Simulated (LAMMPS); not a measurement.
# How 35SiO₂–35B₂O₃–15MgO–15K₂O (mol %) glass is made in a simulation

92 atoms are held at 3000 K as a melt and then, over the shaded 135 ps, cooled to 300 K at 20 K/ps at fixed volume, with Guillot and Sator's pair potential (2007) with the boron terms of Wang and co-workers (2018) in LAMMPS; after 10 ps more at zero pressure the cell has 2.41 g/cm³. Dots are single snapshots, and so few atoms make the temperature jump about.

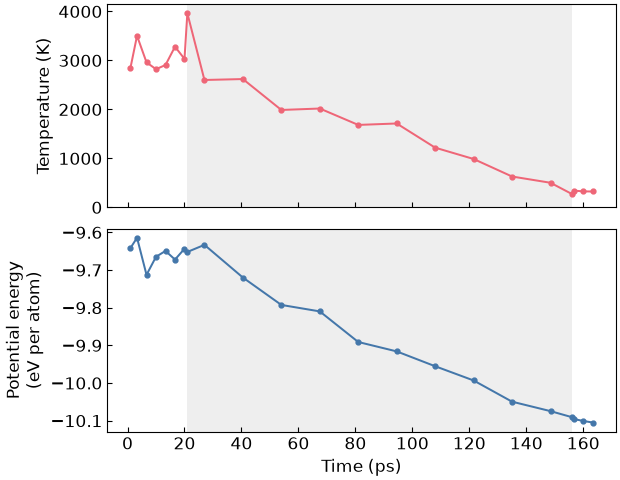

From the melt to the end the potential energy falls by 0.44 eV per atom. Atoms that swing about fixed places lose 3/2 k_B of it for each kelvin, 0.37 eV from the mean 3161 K of the melt to 325 K; the other 0.07 eV goes with the change of structure, and with the wider swings of a melt. 20 K/ps is 2 × 10¹³ K/s, far faster than a real melt is cooled.

Run time: 61 s on 1 thread of Arm Neoverse V2, shared host (LAMMPS, preparing the cell, K8Mg4Si9B18O53, 92 atoms).
